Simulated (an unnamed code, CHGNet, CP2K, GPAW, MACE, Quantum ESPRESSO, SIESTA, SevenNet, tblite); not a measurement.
**Running the unslipped end of a generalised stacking fault on (111) (glide set) of a GaP-AlP solid solution (72 atoms) with CP2K**

Aim: run the unslipped end of a generalised stacking fault on (111) (glide set) of a GaP-AlP solid solution (72 atoms) in CP2K and see how near its forces come to a plane-wave reference.

Calculated with CP2K 2026.2; the method is named at each step.

## 1. Set-up

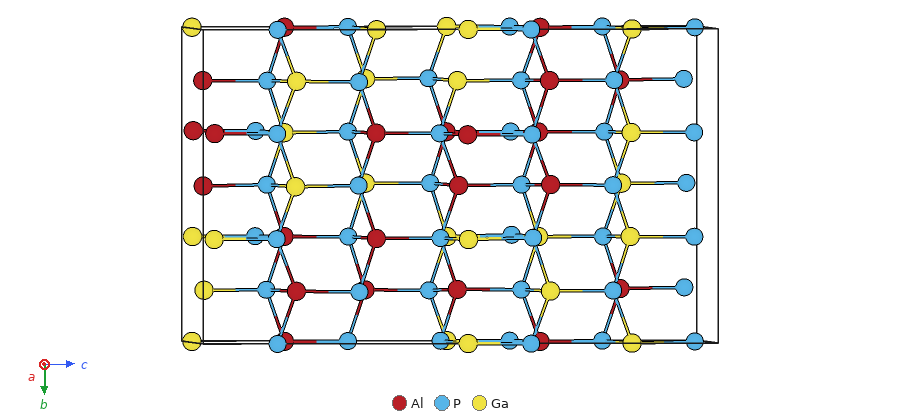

Start, viewed from the side, with the c axis across the page; aluminium red, phosphorus blue, gallium yellow. Bonds to atoms that aren't drawn are left out. Some periodic images of atoms are drawn too.

The cell holds 72 atoms: 18 Al, 36 P and 18 Ga. Its edges and angles: a = 6.683 Å, b = 11.576 Å, c = 19.103 Å, α = 90.0°, β = 90.0°, γ = 90.0°. Zinc-blende GaP lattice (a = 5.4569 Å, the value set for the mixture), cell with z along [111], 1 x 3 x 2 periods; the third cell vector is tilted by 0.000 of 1/2[11-2] and lengthened by 0.2 Å, so the stacking has no slip (glide set); displaced by a Gaussian of 0.01 Å; 18 of 36 Ga sites given to Al at random (lattice constant by Vegard's rule between GaP and AlP). Then every atom was moved at random, 0.02 Å r.m.s. a Cartesian component. The structure's axis is c.

The yardstick, on the same geometry:

* method: Kohn-Sham DFT, PBE, PAW, plane waves (unnamed code); cutoff 420 eV, Γ point, fermi-dirac smearing of 0.05 eV; PAW set soft_2
* r.m.s. force component: 0.4406 eV/Å
* longest force: 1.724 eV/Å
* pressure: 1.239 GPa
* gap (highest filled to lowest empty level): 1.18 eV
* SCF cycles: 9
* time: 9.8 s on 8 threads of Arm Neoverse V1, shared host
* CPU time: 71 s

## 2. PBE, DZVP-MOLOPT-SR, 800/60 Ry, diagonalisation

Method: Kohn-Sham DFT, PBE, GTH-PBE pseudopotentials, Gaussian and plane waves, DZVP-MOLOPT-SR-GTH, diagonalisation.

File input.inp:

```
&GLOBAL
  PROJECT cell
  RUN_TYPE ENERGY_FORCE
  PRINT_LEVEL LOW
&END GLOBAL
&FORCE_EVAL
  METHOD QS
  STRESS_TENSOR ANALYTICAL
  &DFT
    BASIS_SET_FILE_NAME BASIS_MOLOPT
    POTENTIAL_FILE_NAME GTH_POTENTIALS
    &MGRID
      CUTOFF 800
      REL_CUTOFF 60
      NGRIDS 5
    &END MGRID
    &QS
      EPS_DEFAULT 1.0E-12
    &END QS
    &SCF
      SCF_GUESS ATOMIC
      EPS_SCF 5.0E-06
      MAX_SCF 200
      ADDED_MOS 41
      &DIAGONALIZATION
        ALGORITHM STANDARD
      &END DIAGONALIZATION
      &SMEAR ON
        METHOD FERMI_DIRAC
        ELECTRONIC_TEMPERATURE [K] 580
      &END SMEAR
      &MIXING
        METHOD BROYDEN_MIXING
        ALPHA 0.15
        NBROYDEN 12
      &END MIXING
      &PRINT
        &RESTART OFF
        &END RESTART
      &END PRINT
    &END SCF
    &XC
      &XC_FUNCTIONAL PBE
      &END XC_FUNCTIONAL
    &END XC
    &PRINT
      &MULLIKEN ON
      &END MULLIKEN
      &HIRSHFELD ON
        SHAPE_FUNCTION DENSITY
      &END HIRSHFELD
      &MO ON
        EIGENVALUES T
        OCCUPATION_NUMBERS T
        MO_INDEX_RANGE 223 246
        &EACH
          QS_SCF 0
        &END EACH
        ADD_LAST NUMERIC
      &END MO
    &END PRINT
  &END DFT
  &SUBSYS
    &CELL
      A 6.68331 0.00000 0.00000
      B 0.00000 11.57583 0.00000
      C 0.00000 0.00000 19.10326
    &END CELL
    &COORD
      Al 3.27181 1.92425 0.38589
      P 3.38463 1.93258 2.76481
      Ga 5.53445 1.92217 3.59925
      P 5.58685 1.95388 5.90807
      Ga 0.04732 0.01239 0.37041
      P 6.63833 0.00463 2.76176
      Al 2.21552 11.55881 3.54136
      P 2.20690 11.55152 5.89966
      Ga 4.43117 0.04480 6.70181
      P 4.44326 11.51043 9.07042
      Al 3.34941 5.80736 0.39315
      P 3.35415 5.76592 2.75507
      Ga 5.57548 5.80470 3.55034
      P 5.56178 5.76546 5.89527
      Al 0.03342 3.82396 0.41874
      P 6.66834 3.83843 2.74074
      Ga 2.24840 3.86737 3.52780
      P 2.25963 3.83473 5.89469
      Al 4.47040 3.85359 6.67506
      P 4.46646 3.86598 9.03183
      Ga 1.08504 1.90422 6.68767
      P 1.12026 1.89161 9.01559
      Ga 3.30991 1.94543 9.82939
      P 3.31806 1.93779 12.18941
      Al 5.55497 1.91036 12.97933
      P 5.58391 1.89577 15.37526
      Ga 0.01958 0.00174 9.82595
      P 0.00956 0.01007 12.16457
      Al 2.26751 0.00359 13.02231
      P 2.20863 11.55395 15.33839
      Ga 4.46004 0.03357 16.17397
      P 4.47154 11.55360 18.50036
      Ga 3.33464 9.65065 0.42562
      P 3.32501 9.63676 2.73807
      Al 5.57194 9.65748 3.58473
      P 5.56907 9.68966 5.92507
      Ga 6.66787 7.72571 0.40212
      P 6.66874 7.71680 2.72432
      Al 2.24446 7.69202 3.52493
      P 2.26945 7.70267 5.90787
      Al 4.49486 7.73601 6.68213
      P 4.45322 7.72536 9.06564
      Ga 1.13496 5.75238 6.67181
      P 1.11972 5.75527 9.08322
      Al 3.32769 5.80736 9.87371
      P 3.36244 5.78155 12.20488
      Al 5.57562 5.74439 13.01906
      P 5.58551 5.77020 15.33304
      Al 6.66273 3.88415 9.81010
      P 0.00374 3.87952 12.20106
      Al 2.22267 3.86123 12.96405
      P 2.24065 3.85417 15.40945
      Ga 4.46238 3.84954 16.14225
      P 4.44360 3.84850 18.47725
      Al 1.09052 1.96488 16.12162
      P 1.15561 1.93096 18.48794
[... 12 atom lines left out ...]
      Ga 1.10589 5.77067 16.18180
      P 1.10609 5.76638 18.58957
      Al 1.08363 9.65552 16.12869
      P 1.09740 9.61454 18.51641
    &END COORD
    &KIND Al
      BASIS_SET DZVP-MOLOPT-SR-GTH-q3
      POTENTIAL GTH-PBE-q3
    &END KIND
    &KIND P
      BASIS_SET DZVP-MOLOPT-SR-GTH-q5
      POTENTIAL GTH-PBE-q5
    &END KIND
    &KIND Ga
      BASIS_SET DZVP-MOLOPT-SR-GTH-q13
      POTENTIAL GTH-PBE-q13
    &END KIND
  &END SUBSYS
  &PRINT
    &FORCES ON
    &END FORCES
    &STRESS_TENSOR ON
    &END STRESS_TENSOR
  &END PRINT
&END FORCE_EVAL
```

Started as:

```
$ OMP_NUM_THREADS=2 cp2k.psmp -i input.inp > output.txt
```

Numbers of over 12 decimals in the logs are rounded to 6 here.

Output:

```text
CP2K| version string:                                       CP2K version 2026.2
 CP2K| Input file name                                                 input.inp
 GLOBAL| Basis set file name                                        BASIS_MOLOPT
 GLOBAL| Potential file name                                      GTH_POTENTIALS
 GLOBAL| Run type                                                   ENERGY_FORCE
 GLOBAL| Total number of message passing processes                             1
 GLOBAL| Number of threads for this process                                    2
 TOTAL NUMBERS AND MAXIMUM NUMBERS
  Total number of            - Atomic kinds:                                   3
                             - Atoms:                                         72
                             - Shell sets:                                    72
                             - Shells:                                       396
                             - Primitive Cartesian functions:                324
                             - Cartesian basis functions:                   1296
                             - Spherical basis functions:                   1152
  Maximum angular momentum of- Orbital basis functions:                        3
                             - Local part of the GTH pseudopotential:          0
                             - Non-local part of the GTH pseudopotential:      4
 SCF PARAMETERS         Density guess:                                    ATOMIC
                        max_scf:                                             200
                        eps_scf:                                        5.00E-06
                        added MOs                                        41    0
                        Mixing method:                            BROYDEN_MIXING
                                                charge density mixing in g-space
                        Smear method:                                FERMI_DIRAC
                        Electronic temperature [K]:                        580.0
                        Electronic temperature [a.u.]:                  1.84E-03
                        Accuracy threshold:                             1.00E-10
 Extrapolation method: initial_guess
 Number of electrons:                                                        468
 Number of occupied orbitals:                                                234
 Number of molecular orbitals:                                               275
 Number of orbital functions:                                               1152
 Number of independent orbital functions:                                   1152
 SCF WAVEFUNCTION OPTIMIZATION
  Step     Update method      Convergence         Total energy    Change
     1 NoMix/Diag. 0.15E+00     1.46295786     -1621.7270034799 -1.62E+03
     2 Broy./Diag. 0.15E+00     0.04428565     -1613.7140378829  8.01E+00
     3 Broy./Diag. 0.15E+00     0.14332348     -1616.1428626623 -2.43E+00
     4 Broy./Diag. 0.15E+00     0.02089540     -1618.9745033215 -2.83E+00
[...]
16 Broy./Diag. 0.15E+00     0.00000817     -1618.3825197019  2.96E-04
    17 Broy./Diag. 0.15E+00     0.00000079     -1618.3824141569  1.06E-04
  *** SCF run converged in    17 steps ***
  Electronic density on regular grids:       -467.9999999998        0.0000000002
  Core density on regular grids:              467.9999999994       -0.0000000006
  Total charge density on r-space grids:       -0.0000000005
  Total charge density g-space grids:          -0.0000000005
  Overlap energy of the core charge distribution:               8.49262e-09
  Self energy of the core charge distribution:              -2443.275608
  Core Hamiltonian energy:                                    675.989016
  Hartree energy:                                             408.225102
  Exchange-correlation energy:                               -259.320924
  Electronic entropic energy:                                  -6.45964e-07
  Fermi energy:                                                 0.194013
  Total energy:                                             -1618.382414
  Total energy (extrapolated to T->0):                      -1618.382414
 MO| EIGENVALUES AND OCCUPATION NUMBERS
 MO|
 MO|  Index      Eigenvalue [a.u.]        Eigenvalue [eV]             Occupation
 MO|    223               0.131176               3.569489               2.000000
 MO|    224               0.133913               3.643968               2.000000
 MO|    225               0.135962               3.699709               2.000000
[...]
MO|    245               0.252285               6.865029               0.000000
 MO|    246               0.255414               6.950160               0.000000
 MO| Sum:                                                             468.000000
 MO| E(Fermi):            0.194013 a.u.          5.279375 eV
 !-----------------------------------------------------------------------------!
                     Mulliken Population Analysis
 #  Atom  Element  Kind  Atomic population                           Net charge
       1     Al       1          2.471463                              0.528537
       2     P        2          5.398510                             -0.398510
       3     Ga       3         12.763867                              0.236133
[...]
71     Al       1          2.427132                              0.572868
      72     P        2          5.320701                             -0.320701
 # Total charge                            468.000000                  0.000000
 !-----------------------------------------------------------------------------!
 !-----------------------------------------------------------------------------!
                           Hirshfeld Charges
  #Atom  Element  Kind  Ref Charge     Population                    Net charge
      1       Al     1       3.000          2.832                         0.168
      2       P      2       5.000          5.184                        -0.184
      3       Ga     3      13.000         12.804                         0.196
[...]
71       Al     1       3.000          2.834                         0.166
     72       P      2       5.000          5.183                        -0.183
  Total Charge                                                           -0.000
 !-----------------------------------------------------------------------------!
 ENERGY| Total FORCE_EVAL ( QS ) energy [hartree]          -1618.382338
 FORCES| Atomic forces [hartree/bohr]
 FORCES|   Atom     x               y               z               |f|
 FORCES|      1  1.64393698E-02 -5.71184165E-04 -2.29744056E-02   2.82560161E-02
 FORCES|      2 -1.16189502E-02 -6.78597979E-03 -6.67381371E-03   1.50196310E-02
 FORCES|      3  5.56037969E-03  9.86934717E-04 -7.16718453E-03   9.12471351E-03
[...]
FORCES|     71  4.90634109E-04 -4.70925002E-03  6.87211953E-03   8.34528516E-03
 FORCES|     72  8.20974766E-03  5.60747788E-03  1.61656096E-02   1.89781638E-02
 FORCES| Sum    -4.05608867E-03  1.18792086E-03 -2.44591207E-03
 FORCES| Total atomic force                                       4.88318515E-03
 STRESS| Analytical stress tensor [bar]
 STRESS|                        x                   y                   z
 STRESS|      x       -3.08532768950E+04   2.31957099955E+03  -4.68502244465E+03
 STRESS|      y        2.31957099955E+03   6.57812689182E+04  -1.53327036055E+03
 STRESS|      z       -4.68502244465E+03  -1.53327036055E+03   9.88979729169E+03
 STRESS| 1/3 Trace                                             1.49392631050E+04
```

Hardware: 2 threads of Arm Neoverse V1, shared host.

Banners, paths, timers and routine set-up lines are dropped from the logs unmarked, and long logs keep their key lines alone; longer cuts are marked.

Numbers from this run, and their distance from the reference:

* r.m.s. force component: 0.4526 eV/Å
* r.m.s. difference of force components: 29.29 meV/Å
* longest difference of force vectors: 91.53 meV/Å
* force difference over r.m.s. force: 6.647 %
* slope of forces against the reference's: 1.025
* correlation of force components: 0.9982
* gap (highest filled to lowest empty level): 1.201 eV
* gap difference: 0.0211 eV
* pressure: 1.494 GPa
* pressure difference: 0.2547 GPa

Length of the force difference by element (eV/Å):

```
element  atoms   mean   most
     Al     18  0.016  0.049
     Ga     18  0.058  0.081
      P     36  0.054  0.091
```

Levels nearest the highest filled one (eV from it): -1.10, -1.03, -0.97, -0.81, -0.76, -0.76, -0.71, -0.61, -0.55, -0.48, -0.07, 0.00, 1.20, 1.56, 1.62, 1.67, 1.72, 1.82, 1.97, 1.98, 2.09, 2.17, 2.19, 2.28.

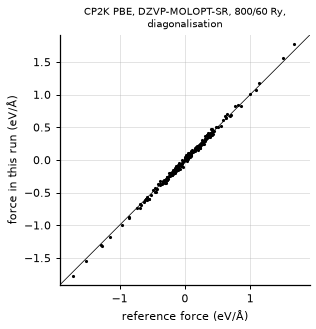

Force components against those of the reference; the line marks equality.

Local excerpt of 14 atoms (numbers count through the whole input) about P54, which bears the longest force; x, y, z are measured from there.

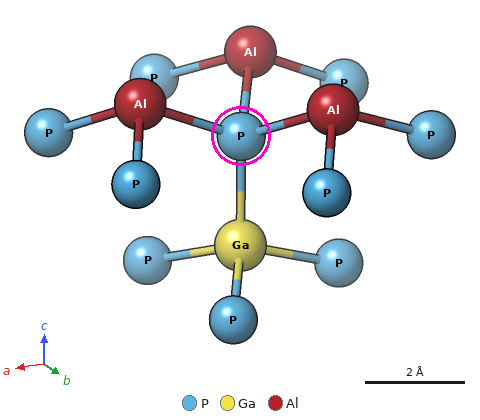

The atoms of the table, within 3.9 Å (arrows a, b, c point along x, y, z); some may hide others; the central atom is ringed.

```
atom      x      y      z  distance (Å)  bonds  Hirshfeld charge (e)     Fx     Fy  Fz (eV/Å)
 P54   0.00   0.00   0.00          0.00      4                 -0.22   0.28  -0.05       1.77
Ga53   0.02   0.00  -2.33          2.34      4                  0.21  -0.09  -0.08       0.17
Al11  -1.09   1.96   1.02          2.46      4                  0.16  -0.10  -0.32      -1.32
 Al1  -1.17  -1.92   1.01          2.47      4                  0.17   0.85  -0.03      -1.18
Al15   2.27  -0.02   1.04          2.50      4                  0.17  -0.60   0.07      -1.55
 P52  -2.20   0.01  -3.07          3.78      4                 -0.18   0.01   0.04      -0.90
 P56  -3.29  -1.92   0.01          3.81      4                 -0.21  -0.33   0.03       1.01
 P26   1.14  -1.95  -3.10          3.84      4                 -0.18   0.05   0.50      -0.62
 P68  -0.01   3.85   0.01          3.85      4                 -0.19   0.26   0.17       1.17
 P70  -3.34   1.92   0.11          3.85      4                 -0.20   0.27   0.04       0.67
 P48   1.14   1.92  -3.14          3.86      4                 -0.16   0.27  -0.23       0.15
 P70   3.35   1.92   0.11          3.86      4                 -0.20   0.27   0.04       0.67
 P32   0.03  -3.87   0.02          3.87      4                 -0.18  -0.07   0.39       1.56
 P56   3.40  -1.92   0.01          3.90      4                 -0.21  -0.33   0.03       1.01
```

Forces lie 6.6 % from the reference's.

(Continued in part 2 of 3.)

[Also dropped from logs without a mark: logging warnings of Python, and SIESTA's first energy breakdown and zero terms.]

[Logs are printed without paths, hosts, clocks, repeated set-up lines and the standing remarks that a program may print on its own settings, such as how far it seeks lower states.]

[Hosts, paths, dates, database ids (printed as entryN), source tags and the programs' standing remarks are cut or masked in the printed files.]

[This study's Quantum ESPRESSO runs used version 7.5.]
